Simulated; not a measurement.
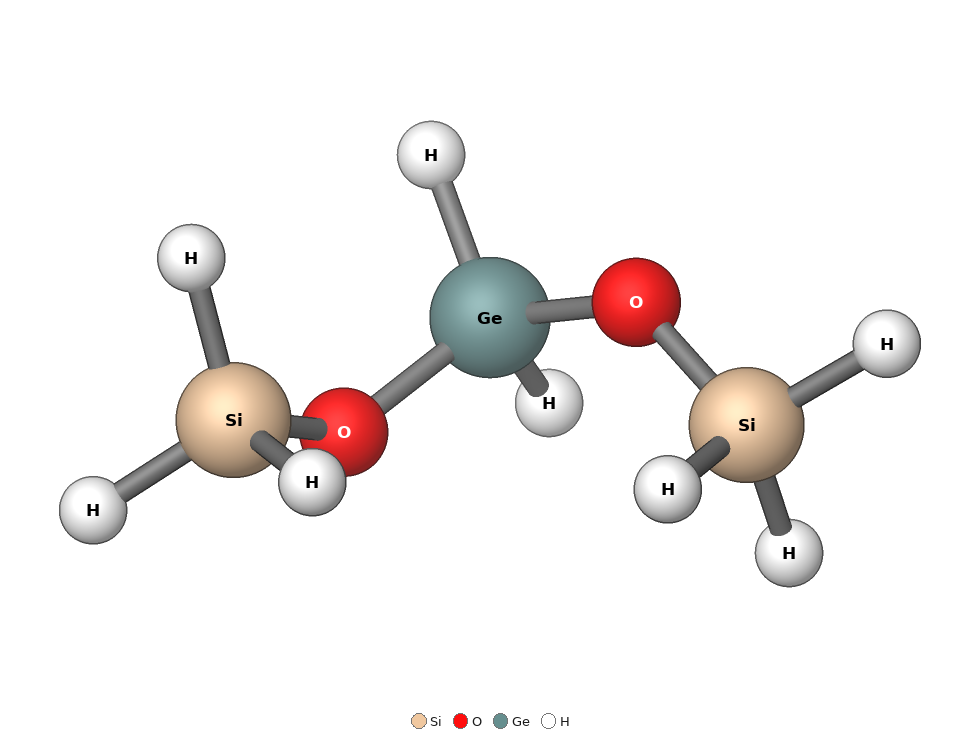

Ball-and-stick drawing of a structure.

Describe the molecule.

It has 13 atoms: 1 germanium, 8 hydrogen, 2 oxygen and 2 silicon (GeH₈O₂Si₂). SMILES: `[SiH3][O][GeH2][O][SiH3]`. Among its groups: Si–H bond, Si–O bond. This geometry has C2 symmetry. Coordination: 2 Si tetrahedral; 2 O bent; 1 Ge tetrahedral.

The parts below concern this one geometry. Atoms keep their numbers from picture to picture. The geometry was computed by an optimisation with PBE0-D4/def2-TZVP.

**Charges**

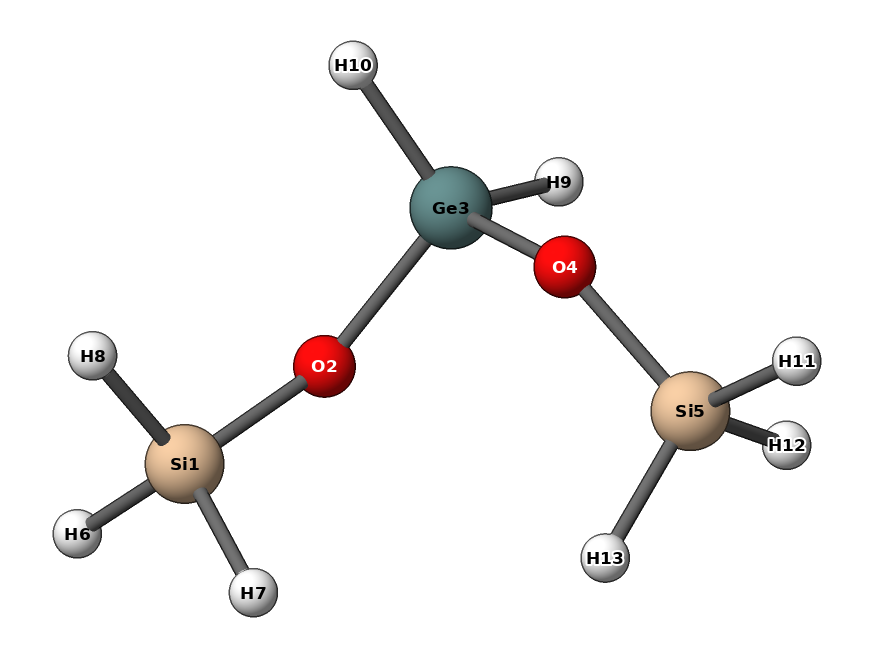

The questions are on Mulliken charges. Level of theory: RKS PBE0-D4/def2-TZVP.

List the Mulliken charges.

```csv
atom,value (e)
Si1,0.30
O2,−0.47
Ge3,0.52
O4,−0.47
Si5,0.30
H6,−0.03
H7,−0.04
H8,−0.04
H9,0.02
H10,0.02
H11,−0.03
H12,−0.04
H13,−0.04
```

**Dipole moment**

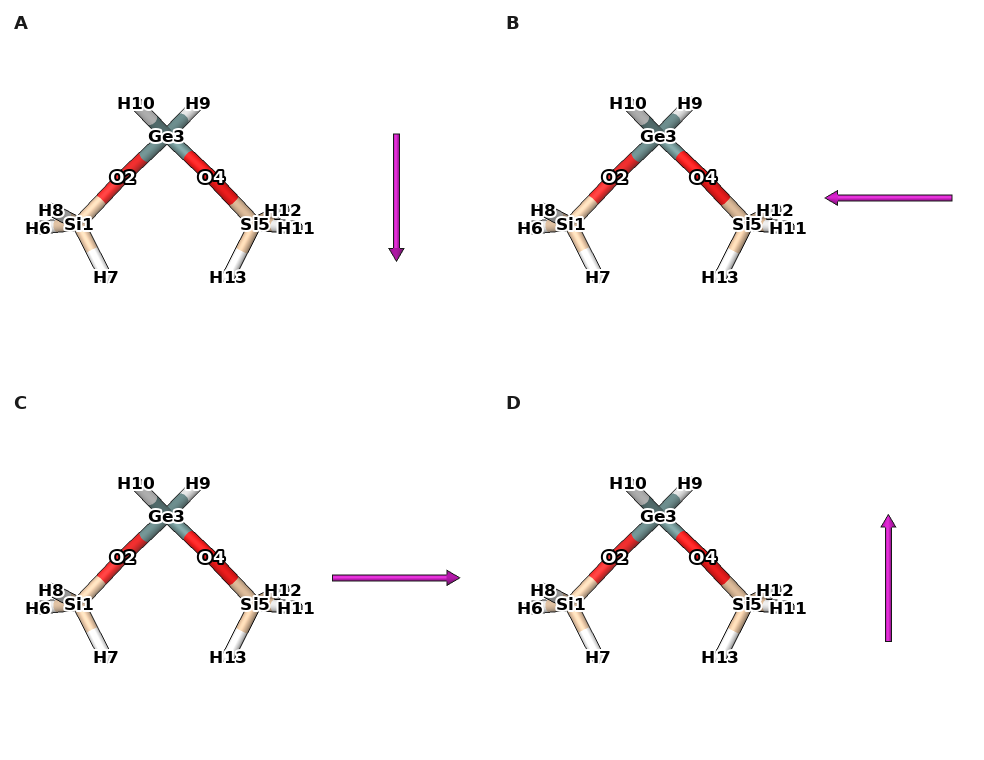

The same molecule four times, each with an arrow. Method: RKS r2SCAN-D4/def2-TZVPP.

Question: Which arrow points along the dipole moment, from the negative to the positive end?

Answer: D. The dipole moment is 1.08 D; it points from the side of H7, H13 to the side of H9, H10 (the outermost atoms at the two ends).

**Levels of theory compared**

Program: an electronic-structure code.

At this fixed geometry, give HOMO energy (eV) at these levels: BHLYP-D4/def2-TZVPP; BLYP-D4/def2-TZVPP; CAM-B3LYP-D4/def2-TZVPP; PBE0-D4/def2-QZVPP; r2SCAN-D4/def2-TZVPP; revPBE-D4/def2-TZVPP.

```json
{"level": "BHLYP-D4/def2-TZVPP", "HOMO energy (eV)": "−10.02"}
{"level": "BLYP-D4/def2-TZVPP", "HOMO energy (eV)": "−7.10"}
{"level": "CAM-B3LYP-D4/def2-TZVPP", "HOMO energy (eV)": "−10.05"}
{"level": "PBE0-D4/def2-QZVPP", "HOMO energy (eV)": "−8.65"}
{"level": "r2SCAN-D4/def2-TZVPP", "HOMO energy (eV)": "−7.55"}
{"level": "revPBE-D4/def2-TZVPP", "HOMO energy (eV)": "−7.15"}
```

**Vibrations**

Harmonic vibrations computed with RKS PBE0-D4/def2-TZVP at a stationary point of the same level.

Question: List the wavenumbers.

Answer: 33 modes: 34, 36, 51, 59, 96, 116, 262, 521, 530, 586, 664, 718, 730, 738, 744, 784, 853, 948, 953, 958, 959, 973, 992, 1023, 1045, 2188, 2194, 2206, 2206, 2221, 2227, 2237, 2238 cm⁻¹.

Mulliken values depend strongly on the basis set and can even reverse the polarity of a bond.

Time and hardware: 8 timed runs behind this (inputs of 13 atoms) took 1.7 s to 2.3 min of wall time each (median 3.2 s), on 8 threads of AMD EPYC 7B13. Among them: revPBE-D4/def2-TZVPP single point, 1.7 s; BLYP-D4/def2-TZVPP single point, 1.7 s; CAM-B3LYP-D4/def2-TZVPP single point, 3.2 s; r2SCAN-D4/def2-TZVPP single point, 3.3 s; PBE0-D4/def2-TZVP relaxation, 34 s; PBE0-D4/def2-TZVP vibrational analysis, 2.3 min. Launch command: `dft run in.yaml --threads 8 --pin off --events-out ev --progress --plain --max-ram 18278MiB`. The times give a sense of scale, and aren't a controlled comparison. The hosts were shared with other jobs. The program was a development build.
